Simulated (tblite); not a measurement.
# Run report: C4H11Si (charge +1), frequency calculation

The run: frequency calculation of C4H11Si, charge +1, SMILES CC[Si+](C)C. Method and program: GFN2-xTB harmonic vibrations, gas phase (tblite 0.8.0).

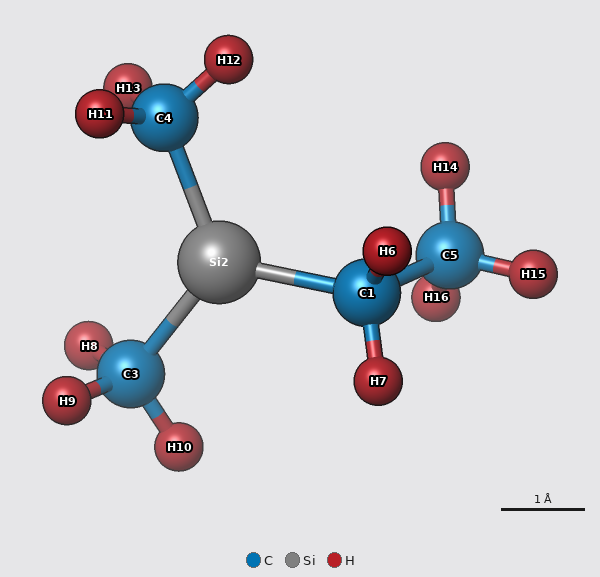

The structure as given in the input (ball-and-stick view, seen at a tilt; atoms are numbered from 1 in the order of the input).

Input
```
{"job": {"kind": "ir", "xc": "GFN2-xTB", "basis": "xTB"}, "charge": 1, "multiplicity": 1}
C      0.720070    -0.917214    -0.693451
Si    -0.475957     0.372791    -0.000650
C     -0.399697     2.152366    -0.606210
C     -1.675339    -0.120259     1.362522
C      1.926649    -1.151618     0.232531
H      0.206869    -1.872715    -0.838644
H      1.090504    -0.610946    -1.676577
H     -0.395421     2.859826     0.223358
H     -1.265382     2.395959    -1.221945
H      0.489887     2.343047    -1.208388
H     -2.706961    -0.080423     1.013346
H     -1.493401    -1.134317     1.721151
H     -1.607905     0.549720     2.219895
H      1.615897    -1.511375     1.209350
H      2.578692    -1.900438    -0.207987
H      2.503612    -0.241271     0.368965
```

The first line tells a small driver script what to run in tblite; the rest is the geometry in Å.

Run on 1 CPU thread, shared host.

Launched with:
```bash
OMP_NUM_THREADS=1 python <driver script> task.json out
```

The program's output
```
mode    cm-1     km/mol
  1     -36.9      0.01
  2      26.3      0.21
  3      34.3      0.29
  4     131.4      1.89
  5     145.0      5.13
  6     164.3      8.39
  7     241.1      3.47
  8     310.8      9.53
  9     627.1      1.00
 10     721.2     15.73
 11     760.1      0.02
 12     774.5      9.52
 13     783.5      0.60
 14     822.1    105.21
 15     859.5    178.13
 16     873.2    228.86
 17     984.5     27.92
 18    1015.0      3.33
 19    1040.9     32.19
 20    1202.4      3.09
 21    1251.7     13.45
 22    1349.5     86.18
 23    1356.7     37.92
 24    1398.0      0.29
 25    1402.5      3.49
 26    1404.3     26.89
 27    1409.0     17.10
 28    1418.8      6.40
 29    1427.4      2.73
 30    1489.4      6.20
 31    1495.4     13.72
 32    2947.3      7.37
 33    2957.1      6.31
 34    2996.6      4.75
 35    3001.6      5.31
 36    3004.8      7.38
 37    3007.7      4.25
 38    3011.7     21.51
 39    3017.0      7.16
 40    3055.2     17.68
 41    3056.4      8.92
 42    3065.0      3.86
ZPE 359.342  H(298)-E 386.011  G(298)-E 271.251 kJ/mol  S 384.91 J/(mol K)
```

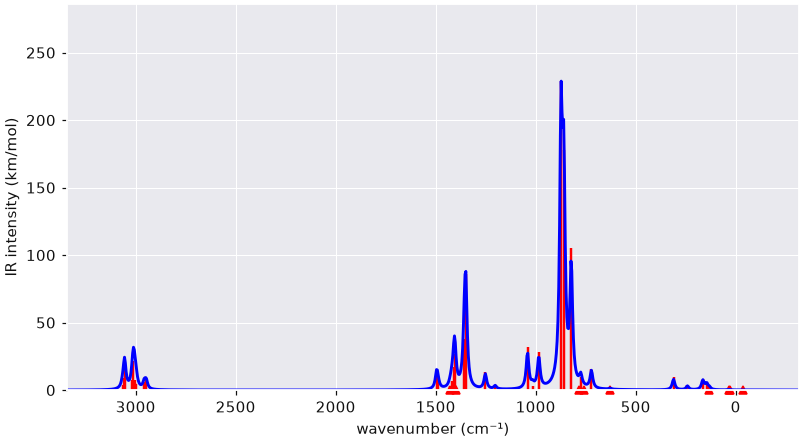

Harmonic infrared spectrum, unscaled: sticks (degenerate modes added up, dark ones marked on the axis) with a Lorentzian envelope of 16 cm⁻¹ full width, scaled to the tallest stick; imaginary modes are drawn at negative wavenumbers. 42 modes from 37i to 3065 cm⁻¹, 1 imaginary beyond 8i (37i cm⁻¹): not a clean minimum; so soft a mode can be a shallow saddle, an incomplete relaxation or noise of the force constants. The strongest line is at 873 cm⁻¹ (229 km/mol).

Key numbers

- outcome: converged
- total energy: −420.7967 eV
- zero-point energy: 85.8850 kcal/mol
- peak memory: 0.63 GiB

The GFN2-xTB harmonic vibrations run behind this (16 atoms in its input) needed 0.36 s on one thread of Arm Neoverse V2. The machine was shared with other jobs, which can slow a run.
